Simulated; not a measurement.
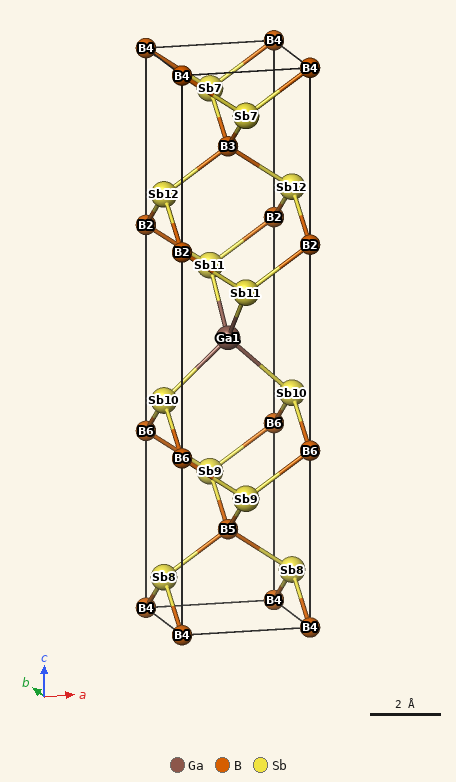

Figure 1. The structure (ball-and-stick view of the cell of the calculation, seen slightly off an axis; atoms are numbered from 1 in the order of the input).

**Run report: GaSb₆B₅, band-structure calculation**

System: GaSb₆B₅ (P-4m2, 12 atoms in the cell).
Method: DFT PBE, scalar-relativistic, plane waves, PAW, no spin polarisation.

The structure was made by a generator, so it may or may not be a known phase. Figures and captions count atoms from 1; the log counts them from 0 in places.

### The input
```yaml
crystal:
  lattice:
    - [3.8179998383, 0.0, 0.0]
    - [0.0, 3.8179998383, 0.0]
    - [0.0, 0.0, 16.4503347577]
  atoms:
    - { symbol: Ga, position: [0.5, 0.5, 0.5] }
    - { symbol: B, position: [0.0, 0.0, 0.684041883] }
    - { symbol: B, position: [0.5, 0.5, 0.8420484264] }
    - { symbol: B, position: [0.0, 0.0, 0.0] }
    - { symbol: B, position: [0.5, 0.5, 0.1579515736] }
    - { symbol: B, position: [0.0, 0.0, 0.315958117] }
    - { symbol: Sb, position: [0.5, 0.0, 0.9210527099] }
    - { symbol: Sb, position: [0.0, 0.5, 0.0789472901] }
    - { symbol: Sb, position: [0.5, 0.0, 0.2369475635] }
    - { symbol: Sb, position: [0.0, 0.5, 0.3948219808] }
    - { symbol: Sb, position: [0.5, 0.0, 0.6051780192] }
    - { symbol: Sb, position: [0.0, 0.5, 0.7630524365] }
basis:
  ecutwfc: 420
kpoints:
  mp_grid: { grid: [10, 10, 4] }
  band_path:
    path:
      - [[0.0, 0.0, 0.0], [0.0, 0.5, 0.0], [0.5, 0.5, 0.0], [0.0, 0.0, 0.0], [0.0, 0.0, 0.5], [0.0, 0.5, 0.5], [0.5, 0.5, 0.5], [0.0, 0.0, 0.5]]
      - [[0.0, 0.5, 0.0], [0.0, 0.5, 0.5]]
      - [[0.5, 0.5, 0.0], [0.5, 0.5, 0.5]]
    npoints: 10
hamiltonian:
  xc: pbe
scf:
  occupations: { method: gaussian, width: 0.1 }
  n_extra_bands: 30
output:
  forces: true
  stress: true
  eigenvalues: true
  populations: true
  dos: { projected: true, de: 0.02, nscf_kmesh: { grid: [12, 12, 5] } }
  bader: false
  write_density: true
  write_potential: true
  elf: true
  volumetric_format: npy
```

Run on 1 thread of Intel Xeon (Granite Rapids), 176 GiB of memory available, shared host.

Run as:
```bash
dft run input.yaml --threads 1 --pin off --max-ram 2560MiB --backend cpu --events-out ev --progress --plain --runs-dir out
```

### Output
```
scf.n_extra_bands = 30 over 59 filled bands (N_el = 118.0): the run solves 89 bands
Engine: dft, x86_64-unknown-linux-gnu
Pseudopotentials: kind: paw
Pseudopotential: Ga, paw, valence charge 13, recommended cutoff 420 eV (normal), Ga.paw
Pseudopotential: B, paw, valence charge 3, recommended cutoff 420 eV (normal), B.paw
Pseudopotential: Sb, paw, valence charge 15, recommended cutoff 420 eV (normal), Sb.paw
Functional definition: PBE
  parameter kappa = 0.804
  parameter beta = 0.06672455060314922
  exchange = pbe_x(kappa = kappa, mu = beta*pi^2/3)
  correlation = pbe_c(beta = beta)
Crystal: 12 atoms, lattice volume = 239.799 Å³
Basis set: ecut = 420 eV, 4679 PW (Γ), exchange–correlation on 54×54×240 points (8 copies of the dense FFT grid, shifted against one another)
Bands: 89, of which v1, the nominal top of the filled ones, is band 59 counted from 1 (58 counted from 0)
Symmetry: 8 space group operations
Space group: P-4m2 (ITA 115), of the structure as read, at distance tolerance 6.2e-5 Å
k-points: 63 of 400 (time reversal used)
Non-local potential: Ga, projectors of the file, l = 0: 2, l = 1: 2, l = 2: 3, l = 3: 1
Non-local potential: B, projectors of the file, l = 0: 2, l = 1: 2, l = 2: 1
Non-local potential: Sb, projectors of the file, l = 0: 2, l = 1: 2, l = 2: 2, l = 3: 2
PAW form: soft (Blöchl's): semilocal exchange-correlation on the pseudo side does not see the compensation charge
PAW one-centre angular grid: Ga, 590 points (default); XC on 64 Gauss nodes
PAW one-centre angular grid: B, 110 points (default); XC on 64 Gauss nodes
PAW one-centre angular grid: Sb, 590 points (default); XC on 64 Gauss nodes
Initial density: superposition of atomic densities (neutral atoms: chi_scale 0, normalization atom), corrected by the library's trained network
Initial wavefunctions: pseudopotential atomic-orbital guess
Functional: x = pbe(κ = 0.804, μ = 0.2195149727645171), c = pbe(β = 0.06672455060314922)
SCF iter   1: F=—  HF=-43465.291928 eV  |F-HF|=—  |Δ(HF+E_count)|=         —  Δρ=3.06e-3  dr2=4.56e-2  ethr=1.77e-3  ⟨swp⟩=6.0  Hψ=23778  notcnv=0  defer=552
preconditioner: auto → LDOS  [metal: Δε(μ)=0.091 eV  Ē_g=12.592 eV  σ=0.100 eV  W_gap=0.47  n_scr=60 (ndim 8)  ℏωp=18.3 eV  f_vac=0.011  D(μ)=0.32/eV (n_scr^D=2)  β→1.0]
SCF iter   2: F=—  HF=-43465.318306 eV  |F-HF|=—  |Δ(HF+E_count)|=   2.64e-2  Δρ=4.64e-3  dr2=1.42e-1  ethr=3.87e-5  ⟨swp⟩=2.0  Hψ=10627  notcnv=0  defer=1453
preconditioner: auto → Kerker (q_TF=auto, 2.424 Å⁻¹)  [metal: Δε(μ)=0.060 eV  Ē_g=12.528 eV  σ=0.100 eV  W_gap=0.33  n_scr=60 (ndim 8)  ℏωp=18.3 eV  f_vac=0.008  D(μ)=0.44/eV (n_scr^D=2)  β→0.5]
SCF iter   3: F=—  HF=-43465.280535 eV  |F-HF|=—  |Δ(HF+E_count)|=   3.78e-2  Δρ=8.21e-4  dr2=2.43e-3  ethr=3.87e-5  ⟨swp⟩=3.0  Hψ=8916  notcnv=0  defer=1453
SCF iter   4: F=—  HF=-43465.280775 eV  |F-HF|=—  |Δ(HF+E_count)|=   2.41e-4  Δρ=4.26e-4  dr2=6.18e-4  ethr=2.06e-6  ⟨swp⟩=2.0  Hψ=7914  notcnv=0  defer=1439
SCF iter   5: F=—  HF=-43465.280832 eV  |F-HF|=—  |Δ(HF+E_count)|=   5.66e-5  Δρ=2.48e-4  dr2=1.71e-4  ethr=5.24e-7  ⟨swp⟩=2.2  Hψ=5297  notcnv=0  defer=1439
SCF iter   6: F=—  HF=-43465.280860 eV  |F-HF|=—  |Δ(HF+E_count)|=   2.83e-5  Δρ=9.18e-5  dr2=4.15e-5  ethr=1.45e-7  ⟨swp⟩=2.0  Hψ=7865  notcnv=0  defer=1439
SCF iter   7: F=—  HF=-43465.280718 eV  |F-HF|=—  |Δ(HF+E_count)|=   1.42e-4  Δρ=4.09e-5  dr2=1.21e-5  ethr=3.51e-8  ⟨swp⟩=2.0  Hψ=7154  notcnv=0  defer=728
SCF iter   8: F=—  HF=-43465.280721 eV  |F-HF|=—  |Δ(HF+E_count)|=   2.54e-6  Δρ=1.40e-5  dr2=3.31e-6  ethr=1.02e-8  ⟨swp⟩=2.0  Hψ=5977  notcnv=0  defer=728
SCF iter   9: F=—  HF=-43465.280721 eV  |F-HF|=—  |Δ(HF+E_count)|=   3.18e-8  Δρ=4.94e-6  dr2=7.09e-7  ethr=2.81e-9  ⟨swp⟩=2.0  Hψ=5057  notcnv=0  defer=728
SCF iter  10: F=—  HF=-43465.280721 eV  |F-HF|=—  |Δ(HF+E_count)|=   3.82e-8  Δρ=2.43e-6  dr2=1.97e-7  ethr=6.01e-10  ⟨swp⟩=1.8  Hψ=4421  notcnv=0  defer=728
SCF iter  11: F=-43465.280721 eV  HF=-43465.280721 eV  |F-HF|=4.84e-8  |Δ(HF+E_count)|=   1.10e-8  Δρ=1.47e-6  dr2=5.71e-8  ethr=8.47e-11  ⟨swp⟩=17.1  Hψ=42528  notcnv=0
SCF 1 converged in 11 iterations: F = -43465.280721 eV  dr2 = 5.71e-8
  greatest PAW one-centre occupation: 0.996 electrons in one spin orbital (limit 2), on the Sb atom at site 8 (counted from 0), in its partial waves of l = 2
```

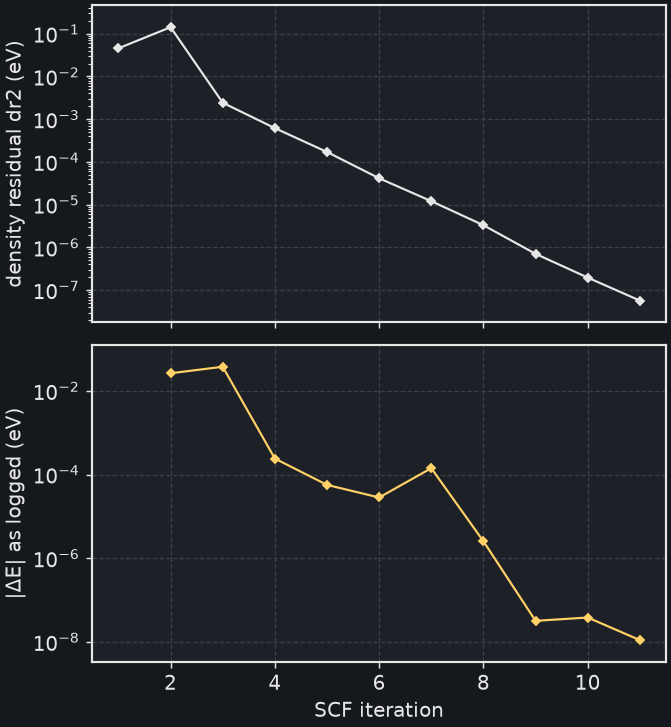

Figure 2. Convergence of the self-consistent field: density residual dr2 and size of the energy change against the SCF iteration. The residual comes down, with one marked jump up, by a factor of about 3, at step 2.

```
NSCF: frozen V_eff on 93 k-points
NSCF: frozen V_eff on 84 k-points
SCF converged after 11 iterations
Free energy (F): -43465.280721 eV
Harris-Foulkes:  -43465.280721 eV  (|F-HF|=4.84e-8)
Internal energy: -43465.278911 eV  (E = F + TS)
E sigma→0 (E₀):  -43465.279816 eV
Entropy (-TS):   -0.001810 eV (-0.151 meV/atom)
Fermi energy:    10.226587 eV
--- Per-component energies (eV) ---
  E_band       = -1015.347172
  E_kinetic    = 1589.350789
  E_local      = -12102.368891  (includes V_loc(G=0)·N_el)
  E_nonlocal   = 2668.725921
  E_hartree    = 5532.658496
  E_xc         = -1055.077810
  E_vxc        = -820.074502  (∫ρ·V_xc dr)
  E_paw        = -29847.987817  (= ΣΔE_a)
  E_vpaw       = -3416.301126  (= ΣTr[D̂ρ^β])
  E_aug_tail   = -0.000132  (compensation charges beyond the density's cutoff)
  E_ewald      = -10250.579467
  E_smearing   = -0.001810  (= −TS)
  E_closure    = -0.000000  (closes the sum)
  Σ components = -43465.280721   (vs F -43465.280721, Δ=0.00e0)
--- Forces (eV/Å), atoms counted from 1 ---
  atom   1  Ga    -0.00000000     0.00000000     0.00000000
  atom   2  B     -0.00000000     0.00000000    -0.00420841
  atom   3  B     -0.00000000    -0.00000000    -0.00013172
  atom   4  B     -0.00000000     0.00000000     0.00000000
  atom   5  B     -0.00000000     0.00000000     0.00013172
  atom   6  B     -0.00000000     0.00000000     0.00420841
  atom   7  Sb     0.00000000     0.00000000     0.00003174
  atom   8  Sb     0.00000000     0.00000000    -0.00003174
  atom   9  Sb     0.00000000     0.00000000    -0.00203673
  atom  10  Sb     0.00000000     0.00000000    -0.00197323
  atom  11  Sb     0.00000000     0.00000000     0.00197323
  atom  12  Sb     0.00000000     0.00000000     0.00203673
  max |Σ_I F_I| component: 1.18e-15 eV/Å
--- Stress (GPa, compression-positive) ---
        0.001487       0.000000       0.000000
        0.000000       0.001487       0.000000
        0.000000       0.000000       0.007125
  P = ⅓ Tr σ = 0.0034 GPa (0.034 kbar)
--- Band table (eV; the first three rows and the last of 63) ---
  k-point 0: bands = ["-19.4849", "-19.4809", "-19.4809", "-19.4788", "-19.4721", "-19.4707", "-19.4699", "-19.4699", "-19.4612", "-19.4584", "-19.4584", "-19.4555", "-19.4513", "-19.4513", "-19.4502", "-19.4483", "-19.4380", "-19.4319", "-19.4254", "-19.4240", "-19.2091", "-19.2076", "-19.1990", "-19.1990", "-19.1951", "-19.1951", "-19.1833", "-19.1829", "-19.1642", "-19.1634", "-5.2125", "-5.1485", "-5.1485", "-5.1215", "-5.1134", "-3.4326", "-3.0036", "-2.6388", "-1.4878", "-1.1954", "0.3026", "1.9762", "4.2451", "4.2463", "6.1736", "6.1736", "6.6011", "6.6011", "7.1119", "7.1119", "7.3458", "7.4004", "8.1173", "8.1173", "8.7940", "8.7940", "9.6910", "10.1997", "10.1997", "10.2931", "10.4687", "10.7283", "10.9643", "11.3178", "11.5485", "11.6920", "12.0961", "12.3826", "12.5671", "12.5671", "12.7690", "13.4463", "13.4811", "14.2161", "14.2161", "14.6687", "14.6687", "16.1475", "17.0005", "17.0079", "17.0079", "17.3043", "17.3261", "17.3261", "18.1373", "18.3975", "18.7978", "18.8274", "18.8274"]
  k-point 1: bands = ["-19.4849", "-19.4809", "-19.4809", "-19.4788", "-19.4721", "-19.4707", "-19.4699", "-19.4699", "-19.4612", "-19.4584", "-19.4584", "-19.4555", "-19.4513", "-19.4513", "-19.4502", "-19.4483", "-19.4380", "-19.4319", "-19.4254", "-19.4240", "-19.2091", "-19.2076", "-19.1990", "-19.1990", "-19.1951", "-19.1951", "-19.1833", "-19.1829", "-19.1642", "-19.1634", "-5.2125", "-5.1485", "-5.1485", "-5.1215", "-5.1134", "-3.4198", "-3.0698", "-2.5141", "-1.7699", "-0.8601", "0.0886", "2.2362", "3.5003", "5.0194", "6.1817", "6.1817", "6.5655", "6.5655", "6.5944", "7.1814", "7.1814", "7.9973", "7.9973", "8.1271", "8.9247", "8.9247", "9.4256", "10.1146", "10.1146", "10.2889", "10.4596", "10.7756", "10.9687", "11.3374", "11.5457", "11.7371", "12.1655", "12.4196", "12.7282", "12.7282", "12.7354", "13.3097", "13.4932", "13.7849", "13.7849", "15.1289", "15.1289", "16.1661", "16.5111", "16.5111", "17.0951", "17.4417", "17.7917", "17.7917", "18.0123", "18.4034", "18.6898", "18.6898", "18.6904"]
  k-point 2: bands = ["-19.4849", "-19.4809", "-19.4809", "-19.4788", "-19.4721", "-19.4707", "-19.4699", "-19.4699", "-19.4612", "-19.4584", "-19.4584", "-19.4555", "-19.4513", "-19.4513", "-19.4502", "-19.4483", "-19.4380", "-19.4319", "-19.4254", "-19.4240", "-19.2091", "-19.2076", "-19.1990", "-19.1990", "-19.1951", "-19.1951", "-19.1833", "-19.1829", "-19.1642", "-19.1634", "-5.2125", "-5.1485", "-5.1485", "-5.1215", "-5.1134", "-3.4043", "-3.1232", "-2.3559", "-1.9945", "-0.4795", "-0.2619", "2.7917", "2.8260", "5.7936", "5.8191", "6.1907", "6.1907", "6.5333", "6.5333", "7.2576", "7.2576", "7.8851", "7.8851", "8.7705", "8.8999", "9.0471", "9.0471", "10.0210", "10.0210", "10.2849", "10.4516", "10.8386", "10.9475", "11.3721", "11.4500", "11.9030", "12.1955", "12.5282", "12.5938", "13.0041", "13.0041", "13.3263", "13.3774", "13.3868", "13.3868", "15.6045", "15.6045", "16.0330", "16.0330", "16.1976", "17.2559", "17.4180", "18.0410", "18.2538", "18.2538", "18.3716", "18.3716", "18.4736", "18.6082"]
  k-point 62: bands = ["-19.4921", "-19.4921", "-19.4809", "-19.4748", "-19.4648", "-19.4590", "-19.4525", "-19.4525", "-19.4521", "-19.4504", "-19.4455", "-19.4455", "-19.4434", "-19.4434", "-19.4378", "-19.4378", "-19.4362", "-19.4362", "-19.4331", "-19.4331", "-19.2066", "-19.2022", "-19.2013", "-19.1989", "-19.1754", "-19.1754", "-19.1746", "-19.1746", "-19.1707", "-19.1707", "-5.2025", "-5.2025", "-5.1415", "-5.1201", "-5.1073", "0.1772", "0.1772", "0.2422", "0.2422", "0.6368", "0.6368", "1.8470", "1.8692", "1.9485", "2.0337", "2.0994", "3.1751", "5.2058", "5.2697", "5.5255", "5.5255", "5.8697", "6.0131", "6.0270", "6.0270", "6.1456", "6.2973", "6.3499", "6.3499", "10.5033", "11.1362", "11.2556", "11.3762", "11.4094", "11.4094", "11.8058", "11.8058", "13.7077", "13.9590", "14.1276", "14.1276", "14.7057", "14.7267", "15.4389", "15.4389", "17.5253", "17.9110", "17.9110", "18.0961", "18.2242", "18.3578", "18.3578", "18.5322", "18.8835", "18.8835", "18.9610", "18.9610", "19.8329", "19.8329"]
--- Löwdin populations: 12 sites ---
  site symbol       q [e]
     0     Ga     13.4020
     1      B      3.8322
     2      B      3.8768
     3      B      3.8751
     4      B      3.8768
     5      B      3.8322
     6     Sb     14.0899
     7     Sb     14.0899
     8     Sb     14.0850
     9     Sb     14.3660
    10     Sb     14.3660
    11     Sb     14.0850
  spilling = 0.001889 (of n_electrons = 118.000000)
```

### File populations.tsv
```
# site	symbol	l	j	q
# orbitals = lowdin
# n_electrons = 118.000000
# spilling = 0.001889
0	Ga	0_4S	-	1.193923
0	Ga	1_4P	-	2.222229
0	Ga	2_3D	-	9.985824
1	B	0_2S	-	1.051178
1	B	1_2P	-	2.781068
2	B	0_2S	-	1.053097
2	B	1_2P	-	2.823696
3	B	0_2S	-	1.051782
3	B	1_2P	-	2.823279
4	B	0_2S	-	1.053097
4	B	1_2P	-	2.823696
5	B	0_2S	-	1.051178
5	B	1_2P	-	2.781068
6	Sb	0_5S	-	1.314355
6	Sb	1_5P	-	2.787171
6	Sb	2_4D	-	9.988416
7	Sb	0_5S	-	1.314355
7	Sb	1_5P	-	2.787171
7	Sb	2_4D	-	9.988416
8	Sb	0_5S	-	1.318053
8	Sb	1_5P	-	2.778512
8	Sb	2_4D	-	9.988454
9	Sb	0_5S	-	1.338483
9	Sb	1_5P	-	3.038283
9	Sb	2_4D	-	9.989239
10	Sb	0_5S	-	1.338483
10	Sb	1_5P	-	3.038283
10	Sb	2_4D	-	9.989239
11	Sb	0_5S	-	1.318053
11	Sb	1_5P	-	2.778512
11	Sb	2_4D	-	9.988454
```

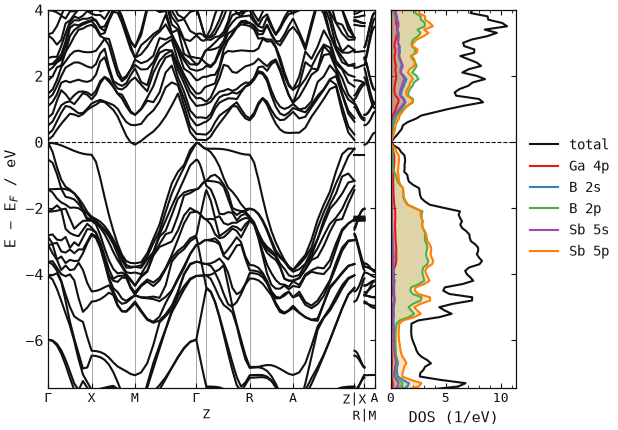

Figure 3. Band structure along Γ–X–M–Γ–Z–R–A–Z|X–R|M–A and density of states (projected on Löwdin-orthogonalised atomic shells), with energies from the Fermi level. Bands cross the Fermi level: a metal at this level of theory.

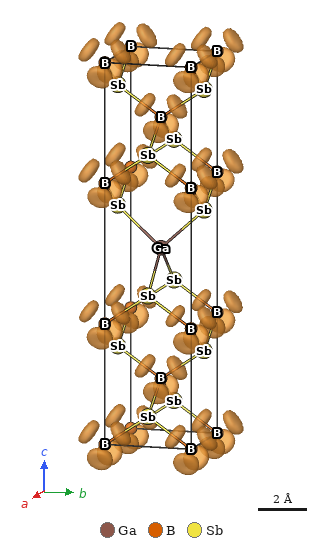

Figure 4. Isosurface of the electron localisation function at 0.75 (orange), seen slightly off an axis. Core shells and regions of very low density are left out. Sticks mark near contacts. The outline is the cell set on symmetry axes. Profiles from the grid: B–Sb (2.31 Å): the ELF is about 0.65 at the midpoint. Ga–Sb (2.58 Å): the ELF peaks at about 0.70 between the atoms. In a PAW calculation such maps are meaningful between the atoms, not at the nuclei.

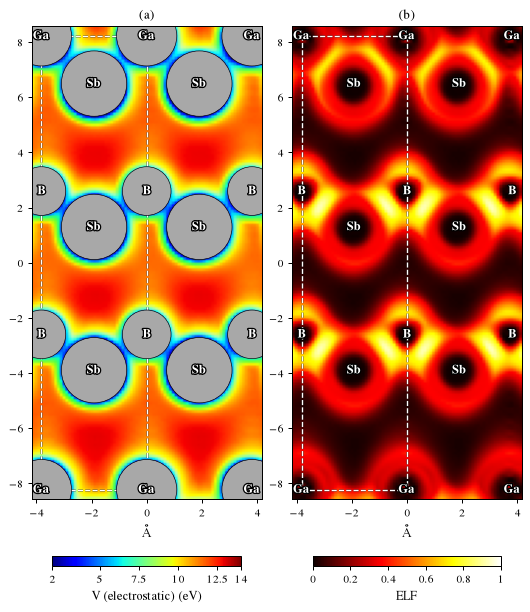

Figure 5. (a) electrostatic potential energy of an electron; (b) ELF on the (010) plane of the conventional cell. Grey discs, where drawn, cover atomic cores. B–Sb (2.31 Å): the ELF is about 0.70 at the midpoint. Ga–Sb (2.58 Å): the ELF peaks at about 0.70 between the atoms. Outside the cores the potential energy rises away from the atoms and is highest about 2.3 Å from the nearest atoms; outside the discs it spans about 10 eV, and its zero is arbitrary.

### Results in brief

- outcome: converged
- space group (tolerance 0.01 Å): P-4m2 (115)
- electrons treated: 118
- free energy: −43465.2807 eV
- Fermi energy: 10.227 eV
- gap on the k-point mesh: none (metallic)
- pressure: 0.00 GPa
- largest force (length of the vector): 0.004 eV/Å
- wall time: 4 min
- peak memory: 1.5 GiB
